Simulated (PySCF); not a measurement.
## Electronic structure of C$_{4}$H$_{4}$F$_{2}$Ge (SMILES FC1=[C](F)[GeH2][CH]=C1) in real space

Input

```
{"job": {"kind": "uv", "xc": "B3LYP", "basis": "def2-SVPD", "dynamic": true, "nstates": 6, "ntriplets": 0}, "charge": 0, "multiplicity": 1}
F      2.496160    -0.803042    -0.420484
C      1.261250    -0.355702    -0.223225
C      0.887317     0.930798    -0.357440
F      1.715669     1.907780    -0.704267
Ge    -1.023324     1.035400     0.054397
C     -1.023531    -0.882913     0.372106
C      0.230400    -1.329714     0.169102
H     -1.324907     1.891682     1.292306
H     -1.876232     1.491470    -1.137763
H     -1.845564    -1.537372     0.665337
H      0.539710    -2.375087     0.276482
```

Launched as:

```sh
OMP_NUM_THREADS=1 python probes_run.py task.json out
```

Geometry: PBE0-D3(BJ)/def2-SVP.

Level of theory: B3LYP/def2-SVPD, SCF density, gas phase in PySCF.

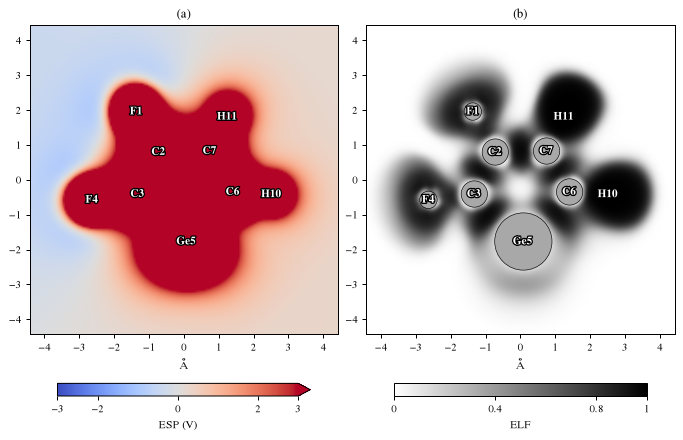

Figure 1. (a) molecular electrostatic potential; (b) ELF on the plane of atoms C6, C7 and H11. Grey discs cover the atomic cores in the ELF map.

Q: Describe what can be read from this map.

A: The section cuts through F, C, Ge and H sites.
C–F (1.33 Å): the ELF peaks at about 0.85 between the atoms (a shared but strongly polarised pair).
C–C (1.35 Å): the ELF peaks at about 0.95 between the atoms (a covalent bond).
C–Ge (1.94 Å): the ELF peaks at about 0.95 in the valence shell of C, 0.7 Å from its nucleus, and is about 0.70 at the midpoint.
C–H (1.09 Å): the ELF climbs to about 1 towards the hydrogen, as it does in any bond to H: a covalent bond by its length.
C–C (1.47 Å): the ELF peaks at about 0.95 between the atoms, as expected for localised, covalent bonding.
The ELF also peaks beside F4 and F1, away from the bonds: lone-pair regions.
In this plane, outside the dense part of the molecule, the potential is most negative (−0.9 V) near F4.

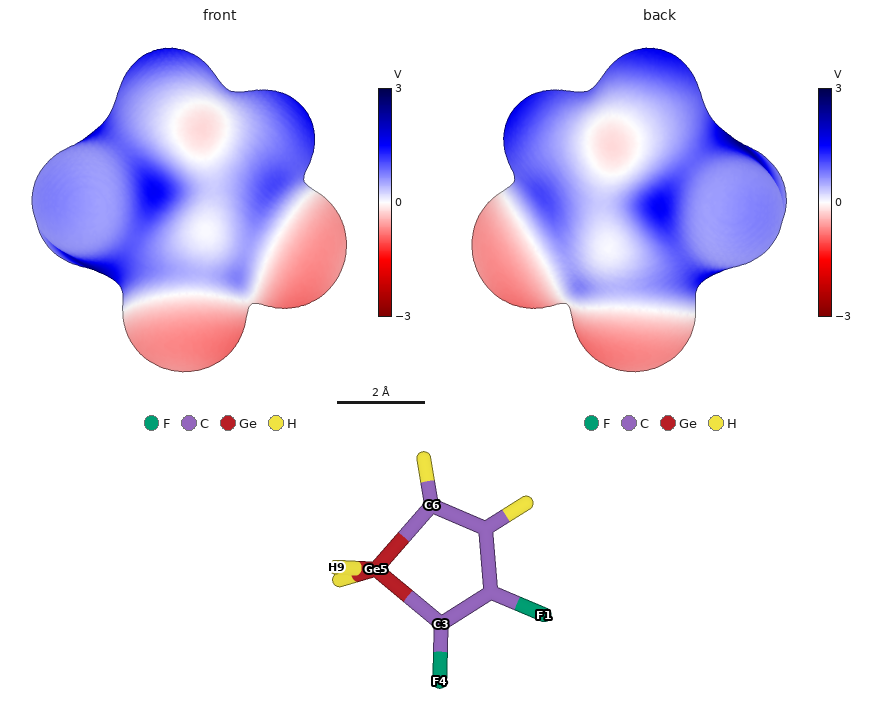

Figure 2. The molecular electrostatic potential painted on the density surface at 0.004 e/bohr³, seen from the front and from behind; red is negative and blue positive. The bare structure is drawn below in the same view.

Q: Describe the electrostatic potential map.

A: The most negative region (about −0.8 V) lies over F1 and F4, the most positive (about +2.3 V) over Ge5.

Q: How polar is the molecule by this calculation?

A: Its dipole moment is 2.56 D.

Cost: the TDDFT B3LYP/def2-SVPD run behind this (11 atoms in its input) took 36 s on one thread of Arm Neoverse V1, with a peak memory of 0.9 GiB. The host was shared with other jobs.
